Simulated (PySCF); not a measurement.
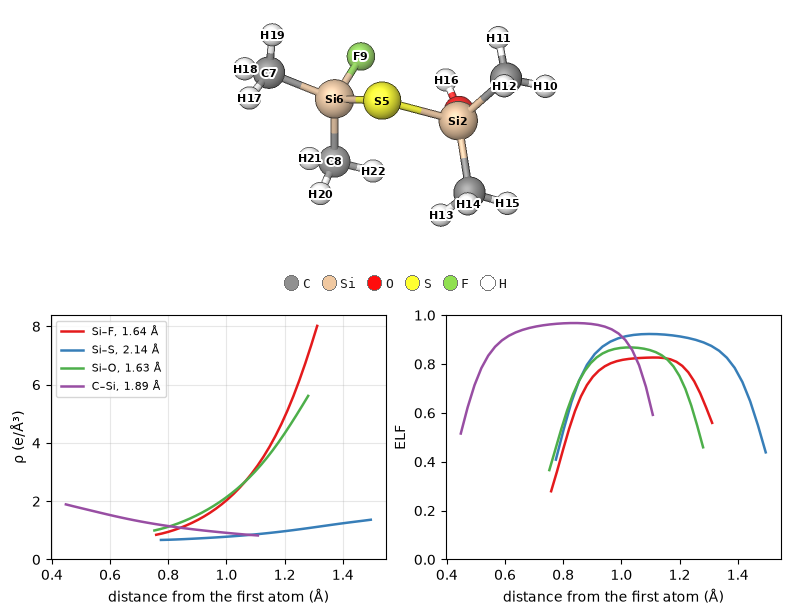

Figure. C$_{4}$H$_{13}$FOSSi$_{2}$ (SMILES C[Si](C)(O)S[Si](C)(C)F). Electron density and electron localisation function along straight lines between neighbouring atoms. The curves leave out the atomic cores. The structure is drawn too.

Geometry: GFN2-xTB.

Method: PySCF 2.14.0, CAM-B3LYP/6-31G*, SCF density, gas phase, non-relativistic.

Input file:

```
{"job": {"xc": "CAM-B3LYP", "basis": "6-31G*", "kind": "nmr", "pop": true}, "charge": 0, "multiplicity": 1}
C      3.135866     0.132909    -1.024406
Si     1.618380    -0.134777     0.081197
C      1.926125     0.205042     1.919030
O      1.049484    -1.657982     0.030312
S      0.106383     1.265066    -0.670061
Si    -1.677868     0.090676    -0.585894
C     -3.070770     1.041102    -1.431084
C     -2.079405    -0.584176     1.136098
F     -1.398130    -1.243076    -1.498604
H      3.954650    -0.509413    -0.715493
H      2.914153    -0.085384    -2.065418
H      3.479460     1.160571    -0.974899
H      1.026015     0.058230     2.507974
H      2.261452     1.225150     2.073513
H      2.689049    -0.461517     2.306359
H      0.604684    -2.011650    -0.738088
H     -3.294388     1.962420    -0.904905
H     -3.976502     0.444441    -1.467153
H     -2.798614     1.301297    -2.449052
H     -2.209428     0.216842     1.856667
H     -2.993188    -1.170564     1.121979
H     -1.277819    -1.225824     1.491077
```

Run with:

```sh
OMP_NUM_THREADS=1 python ens_run.py task.json out
```

Compare the contacts.

Si–F (1.64 Å): ρ at the midpoint is about 1 e/Å³; the ELF peaks at about 0.85 in the valence shell of F, 0.5 Å from its nucleus, and is about 0.55 at the midpoint.
Si–S (2.14 Å): the density is about 0.84 e/Å³ at the midpoint; the ELF peaks at about 0.90 between the atoms, as expected for a covalent bond.
Si–O (1.63 Å): ρ at the midpoint is about 1.2 e/Å³; the ELF peaks at about 0.85 between the atoms; a short, strongly polar bond.
C–Si (1.89 Å): ρ is about 0.97 e/Å³ halfway; the ELF peaks at about 0.95 between the atoms (localised, covalent bonding).

Timing: the CAM-B3LYP/6-31G* NMR shielding run behind this (22 atoms in its input) needed 47 s (wall time) on one thread of Arm Neoverse V2, with a peak memory of 0.87 GiB. The host was shared with other jobs, which can slow a run.
